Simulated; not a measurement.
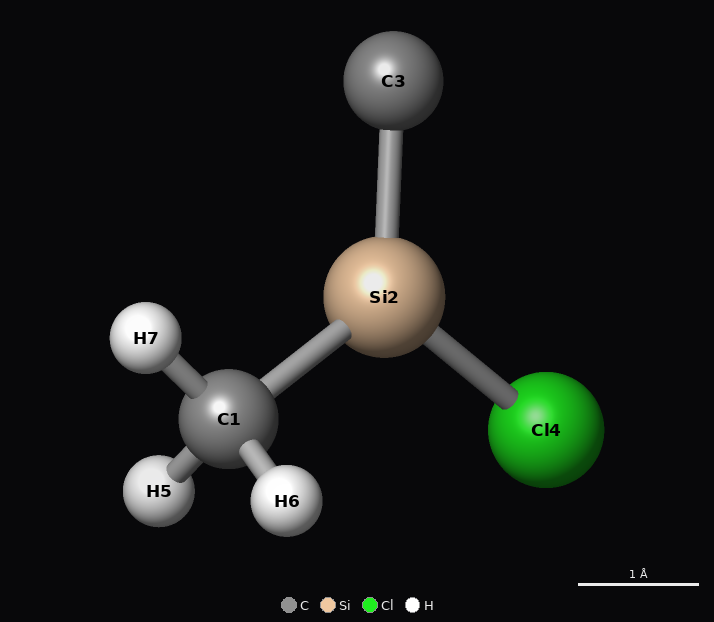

Atoms carry their numbers in the input. The geometry was computed by an optimisation with PBE-D4/def2-SVP. No frequency run is at hand to confirm it as a minimum.

List the bonds and their lengths.

```json
{"bond": "C1–Si2", "length (Å)": "1.880"}
{"bond": "C1–H5", "length (Å)": "1.109"}
{"bond": "C1–H6", "length (Å)": "1.109"}
{"bond": "C1–H7", "length (Å)": "1.109"}
{"bond": "Si2–C3", "length (Å)": "1.803"}
{"bond": "Si2–Cl4", "length (Å)": "2.078"}
```

A run of the calculation behind this (7 atoms in its input) took 21 s of wall time on 2 threads of Intel Xeon Platinum 8259CL. The host was shared, so the time is rough. The program was a development build.
